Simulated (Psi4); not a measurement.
**Run report: SiH2O (charge +1), single-point calculation**

System: SiH2O, charge +1, multiplicity 2.
Method: B3LYP/6-311++G(2d,2p), UKS (Psi4 1.11).

The geometry is that of the parent species in another charge or spin state. The geometry comes from this level: PBE0-D4/def2-TZVP.

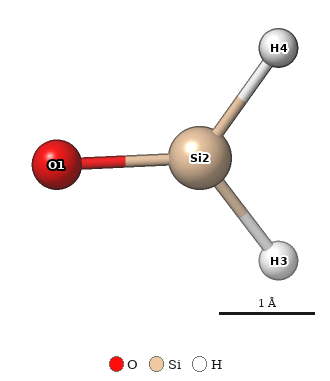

Fig. 1: The structure as given in the input (ball-and-stick view, seen at a tilt; atoms are numbered from 1 in the order of the input). Bond lengths as drawn: H–Si 1.49 Å and O–Si 1.52 Å.

**The input (input.inp)**
```
memory 1600 mb

molecule {
  1 2
  O     -0.283200     0.413500     1.469500
  Si    -0.006700     0.009800     0.034900
  H      0.439900    -1.346000    -0.376200
  H     -0.150000     0.922700    -1.128300
  symmetry c1
}

set basis 6-311++G(2d,2p)
set reference uks
set puream true
set scf_type pk
set dft_radial_points 99
set dft_spherical_points 590
set maxiter 100

energy("b3lyp")
```

Machine: 1 thread of Intel Xeon @ 2.60GHz (Ice Lake), 24 GiB of memory available, shared host.

Command:
```bash
psi4 -n 1 input.inp input.out
```

**What the program printed**
```
Psi4 1.11 release

   => Loading Basis Set <=

    Name: 6-311++G(2D,2P)
    Role: ORBITAL
    Keyword: BASIS

         ---------------------------------------------------------
                                   SCF
                              UKS Reference
                        1 Threads,   1525 MiB Core
         ---------------------------------------------------------

  ==> Geometry <==

    Molecular point group: c1
    Full point group: C1

    Geometry (in Angstrom), charge = 1, multiplicity = 2:

       Center              X                  Y                   Z               Mass
    ------------   -----------------  -----------------  -----------------  -----------------
         O           -0.186977383068     0.272995298224     0.970132706852    15.994914619570
         SI           0.089522616932    -0.130704701776    -0.464467293148    27.976926534650
         H            0.536122616932    -1.486504701776    -0.875567293148     1.007825032230
         H           -0.053777383068     0.782195298224    -1.627667293148     1.007825032230

  Running in c1 symmetry.

  Rotational constants: A =      5.51980  B =      0.62280  C =      0.55966 [cm^-1]
  Rotational constants: A = 165479.36409  B =  18671.12836  C =  16778.05151 [MHz]
  Nuclear repulsion =   52.484789994440831

  Charge       = 1
  Multiplicity = 2
  Electrons    = 23
  Nalpha       = 12
  Nbeta        = 11

  ==> Algorithm <==

  SCF Algorithm Type is PK.
  DIIS enabled.
  MOM disabled.
  Fractional occupation disabled.
  Guess Type is SAD.
  Energy threshold   = 1.00e-06
  Density threshold  = 1.00e-06
  Integral threshold = 1.00e-12

  ==> Primary Basis <==

  Basis Set: 6-311++G(2D,2P)
    Blend: 6-311++G(2D,2P)
    Number of shells: 38
    Number of basis functions: 82
    Number of Cartesian functions: 86
    Spherical Harmonics?: true
    Max angular momentum: 2

  ==> DFT Potential <==

   => LibXC <=

    Version 7.1.2

   => Composite Functional: B3LYP <=

    B3LYP Hyb-GGA Exchange-Correlation Functional

    Deriv               =              1
    GGA                 =           TRUE
    Meta                =          FALSE

    Exchange Hybrid     =           TRUE
    MP2 Hybrid          =          FALSE

   => Exchange Functionals <=

    0.0800   Slater exchange
    0.7200         Becke 88

   => Exact (HF) Exchange <=

    0.2000               HF

   => Correlation Functionals <=

    0.1900   Vosko, Wilk & Nusair (VWN5_RPA)
    0.8100   Lee, Yang & Parr

   => LibXC Density Thresholds  <==

    XC_HYB_GGA_XC_B3LYP:  1.00E-15

   => Molecular Quadrature <=

    Radial Scheme          =       TREUTLER
    Pruning Scheme         =           NONE
    Nuclear Scheme         =       TREUTLER

    Blocking Scheme        =         OCTREE
    BS radius alpha        =              1
    Pruning alpha          =              1
    Radial Points          =             99
    Spherical Points       =            590
    Total Points           =         226901
    Total Blocks           =           1710
    Max Points             =            256
    Max Functions          =             82
    Weights Tolerance      =       1.00E-15

  ==> Integral Setup <==

  Using in-core PK algorithm.
   Calculation information:
      Number of atoms:                   4
      Number of AO shells:              38
      Number of primitives:             62
      Number of atomic orbitals:        86
      Number of basis functions:        82

      Integral cutoff                 1.00e-12
      Number of threads:                 1

  Performing in-core PK
  Using 11583812 doubles for integral storage.
  We computed 266120 shell quartets total.
  Whereas there are 274911 unique shell quartets.

  ==> DiskJK: Disk-Based J/K Matrices <==

    J tasked:                  Yes
    K tasked:                  Yes
    wK tasked:                  No
    Memory [MiB]:              702
    Schwarz Cutoff:          1E-12

  Cached 100.0% of DFT collocation blocks in 0.432 [GiB].

  Minimum eigenvalue in the overlap matrix is 2.0606093134E-03.
  Reciprocal condition number of the overlap matrix is 3.0636774124E-04.
    Using symmetric orthogonalization.

  ==> Pre-Iterations <==

  SCF Guess: Superposition of Atomic Densities via on-the-fly atomic UHF (no occupation information).

   -------------------------
    Irrep   Nso     Nmo
   -------------------------
     A         82      82
   -------------------------
    Total      82      82
   -------------------------

  ==> Iterations <==

                        Total Energy        Delta E     RMS |[F,P]|

   @UKS iter SAD:  -365.42658939974115   -3.65427e+02   0.00000e+00
   @UKS iter   1:  -365.24851361807913    1.78076e-01   1.02033e-02 DIIS/ADIIS
   @UKS iter   2:  -361.58213194875873    3.66638e+00   2.94967e-02 DIIS/ADIIS
   @UKS iter   3:  -365.51600168326036   -3.93387e+00   4.27441e-03 DIIS/ADIIS
   @UKS iter   4:  -365.54769223091074   -3.16905e-02   2.21790e-03 DIIS/ADIIS
   @UKS iter   5:  -365.55977818041885   -1.20859e-02   1.22704e-03 DIIS/ADIIS
   @UKS iter   6:  -365.56499941431071   -5.22123e-03   1.25870e-04 DIIS/ADIIS
   @UKS iter   7:  -365.56506446994018   -6.50556e-05   1.94539e-05 DIIS
   @UKS iter   8:  -365.56506775482404   -3.28488e-06   1.45924e-05 DIIS
   @UKS iter   9:  -365.56506872957993   -9.74756e-07   4.87218e-06 DIIS
   @UKS iter  10:  -365.56506884131289   -1.11733e-07   4.66891e-07 DIIS
  Energy and wave function converged.

  ==> Post-Iterations <==

   Electrons on quadrature grid:
      Nalpha   =   12.0000000470 ; deviation = 4.700e-08
      Nbeta    =   11.0000000103 ; deviation = 1.034e-08
      Ntotal   =   23.0000000573 ; deviation = 5.734e-08

   @Spin Contamination Metric:   7.692170227E-03
   @S^2 Expected:                7.500000000E-01
   @S^2 Observed:                7.576921702E-01
   @S   Expected:                5.000000000E-01
   @S   Observed:                5.000000000E-01

    Orbital Energies [Eh]
    ---------------------

    Alpha Occupied:

       1A    -66.450645     2A    -19.489438     3A     -5.624485
       4A     -3.987471     5A     -3.980735     6A     -3.978731
       7A     -1.325611     8A     -0.818320     9A     -0.740689
      10A     -0.706131    11A     -0.678794    12A     -0.646750

    Alpha Virtual:

      13A     -0.352925    14A     -0.275836    15A     -0.211849
      16A     -0.155252    17A     -0.148021    18A     -0.118354
      19A     -0.098672    20A     -0.080919    21A     -0.043502
      22A     -0.041365    23A     -0.030305    24A     -0.013446
      25A      0.020501    26A      0.053419    27A      0.061468
      28A      0.076037    29A      0.082810    30A      0.097984
      31A      0.123751    32A      0.144523    33A      0.194080
      34A      0.252591    35A      0.290371    36A      0.374114
      37A      0.451616    38A      0.495600    39A      0.495667
      40A      0.525117    41A      0.709641    42A      0.755169
      43A      0.787593    44A      0.790848    45A      0.843253
      46A      0.859989    47A      0.922598    48A      0.980963
      49A      1.040930    50A      1.172062    51A      1.214549
      52A      1.235679    53A      1.274518    54A      1.346632
      55A      1.347183    56A      1.437933    57A      1.450126
      58A      1.529207    59A      1.578622    60A      2.379100
      61A      2.405031    62A      2.408088    63A      3.475321
      64A      3.512012    65A      3.529960    66A      3.607391
      67A      3.777762    68A      3.784230    69A      4.631625
      70A      4.633198    71A      4.771766    72A      5.300453
      73A      6.344723    74A      6.385394    75A      6.518222
      76A      6.555930    77A      6.869079    78A     10.946570
      79A     11.039290    80A     11.286212    81A     49.535300
      82A    140.766539

    Beta Occupied:

       1A    -66.451339     2A    -19.467104     3A     -5.625187
       4A     -3.988379     5A     -3.981369     6A     -3.979676
       7A     -1.264508     8A     -0.803734     9A     -0.683117
      10A     -0.659945    11A     -0.655756

    Beta Virtual:

      12A     -0.501579    13A     -0.351882    14A     -0.268754
      15A     -0.208663    16A     -0.154173    17A     -0.128217
      18A     -0.114328    19A     -0.099042    20A     -0.079421
      21A     -0.041821    22A     -0.037783    23A     -0.030720
      24A     -0.009906    25A      0.023323    26A      0.055575
      27A      0.063021    28A      0.081934    29A      0.089109
      30A      0.102160    31A      0.123659    32A      0.143934
      33A      0.200406    34A      0.259290    35A      0.291295
      36A      0.383956    37A      0.460068    38A      0.504396
      39A      0.512764    40A      0.533195    41A      0.721522
      42A      0.759225    43A      0.794578    44A      0.798845
      45A      0.868213    46A      0.895377    47A      0.920099
      48A      0.995952    49A      1.043426    50A      1.207968
      51A      1.232515    52A      1.236716    53A      1.305234
      54A      1.352914    55A      1.354300    56A      1.448734
      57A      1.462362    58A      1.533376    59A      1.612868
      60A      2.396111    61A      2.425922    62A      2.430166
      63A      3.496770    64A      3.533245    65A      3.550996
      66A      3.627993    67A      3.797570    68A      3.803866
      69A      4.653175    70A      4.730110    71A      4.790616
      72A      5.299372    73A      6.432717    74A      6.479290
      75A      6.534429    76A      6.639197    77A      6.907504
      78A     10.945408    79A     11.038385    80A     11.285997
      81A     49.558160    82A    140.765806

    Final Occupation by Irrep:
              A
    DOCC [    11 ]
    SOCC [     1 ]
    NA   [    12 ]
    NB   [    11 ]

  @UKS Final Energy:  -365.56506884131289

   => Energetics <=

    Nuclear Repulsion Energy =             52.4847899944408312
    One-Electron Energy =                -602.8432838308065129
    Two-Electron Energy =                 208.9656458839759807
    DFT Exchange-Correlation Energy =     -24.1722208889231567
    Empirical Dispersion Energy =           0.0000000000000000
    VV10 Nonlocal Energy =                  0.0000000000000000
    Total Energy =                       -365.5650688413128933

  UHF NO Occupations:
  HONO-2 :   10  A 1.9989727
  HONO-1 :   11  A 1.9980875
  HONO-0 :   12  A 1.0000000
  LUNO+0 :   13  A 0.0019125
  LUNO+1 :   14  A 0.0010273
  LUNO+2 :   15  A 0.0004556
  LUNO+3 :   16  A 0.0003346

Computation Completed

Properties will be evaluated at   0.000000,   0.000000,   0.000000 [a0]

Properties computed using the SCF density matrix

 Multipole Moments:

 ------------------------------------------------------------------------------------
     Multipole            Electronic (a.u.)      Nuclear  (a.u.)        Total (a.u.)
 ------------------------------------------------------------------------------------

 L = 1.  Multiply by 2.5417464519 to convert [e a0] to [Debye]
 Dipole X            :         -0.1808848            0.4532372            0.2723524
 Dipole Y            :          0.2641906           -0.6618064           -0.3976157
 Dipole Z            :          0.9391347           -2.3521705           -1.4130358
 Magnitude           :                                                    1.4929650

 ------------------------------------------------------------------------------------

	total time  =         10 seconds =       0.17 minutes

    Psi4 run time: 0:00:09.94
```

**Key numbers**

```json
{"quantity": "outcome", "value": "converged"}
{"quantity": "total energy", "value": "−365.565069 hartree"}
{"quantity": "basis functions", "value": "82"}
{"quantity": "⟨S²⟩", "value": "0.758"}
{"quantity": "wall time", "value": "11 s"}
{"quantity": "peak memory", "value": "0.74 GiB"}
```
